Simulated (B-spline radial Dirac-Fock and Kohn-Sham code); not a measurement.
Neutral Cf. Computed with a B-spline radial atomic code: Dirac partial waves in the static Dirac–Fock field with Furness–McCarthy exchange, no polarisation or absorption.

Predict the main features of the following plot. Integrated elastic and transport cross sections for electrons against energy.

The elastic and first transport cross sections are 34.0 and 12.1 bohr² at 95.7 eV, 6.29 and 0.626 bohr² at 4.37 keV and 1.16 and 0.00911 bohr² at 88.1 keV. Their ratio goes from 2.8 through a lowest value of 2.0 at 162 eV and then grows to 130 as the scattering turns forward. The model is rough under about 200 eV.

The computed plot:

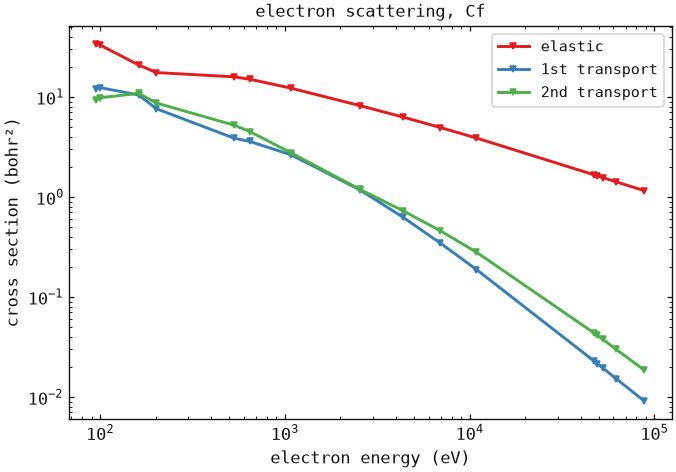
